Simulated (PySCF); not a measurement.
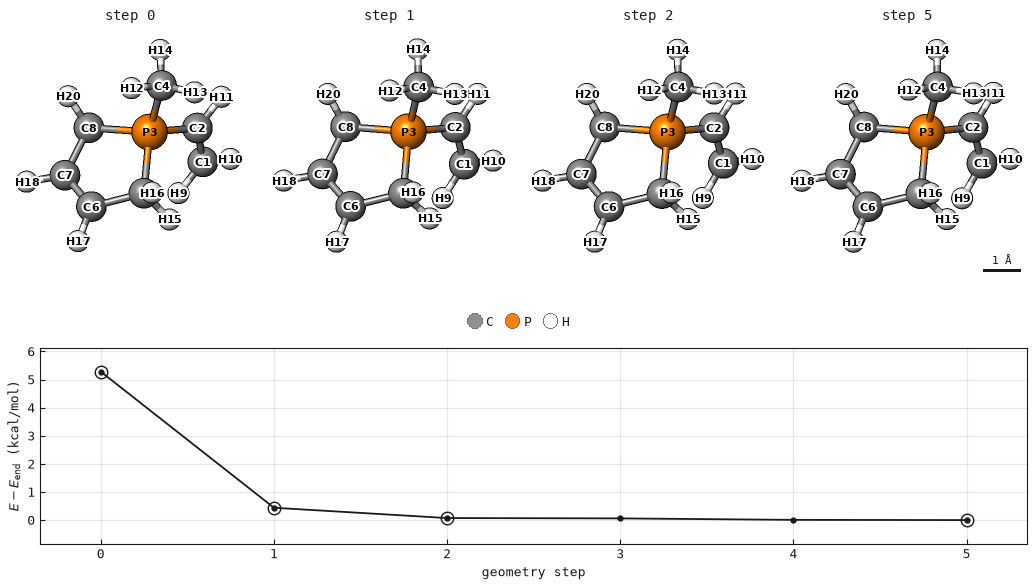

Frames of a relaxation of C$_{7}$H$_{12}$P (charge +1), marked on the history of the run. The picture is a ball-and-stick view, seen from a free direction.

The start comes from GFN2-xTB. Its atoms were then displaced at random by about 0.01 Å.

These are results of PySCF, PBE0-D3(BJ)/def2-SVP geometry optimisation, gas phase, not measurements. 

> What happens along the run?

An H atom moves most after the best rigid fit: 0.25 Å. Largest moves by element: H 0.25 Å, C 0.11 Å, P 0.01 Å. Near-neighbour distances that change, for instance: C–H 1.046 → 1.094 Å, C–H 1.062 → 1.100 Å, C–P 1.802 → 1.832 Å, C–P 1.812 → 1.789 Å. Bond angles that change, for instance: C–C–H 119.4° → 123.0°, H–C–H 112.7° → 109.3°, C–C–H 110.1° → 113.0°. Over 5 geometry steps the energy falls by 5.28 kcal/mol. From step 0 to 1: an H atom moves most (0.22 Å), energy −4.84 kcal/mol. From step 1 to 2: an H atom moves most (0.04 Å), energy −0.37 kcal/mol. From step 2 to 5: an H atom moves most (0.04 Å), energy −0.07 kcal/mol.

The PBE0-D3(BJ)/def2-SVP geometry optimisation behind this (20 atoms in its input) needed 1.8 min on one thread of Arm Neoverse V1, with a peak memory of 0.71 GiB. The host was shared with other jobs.
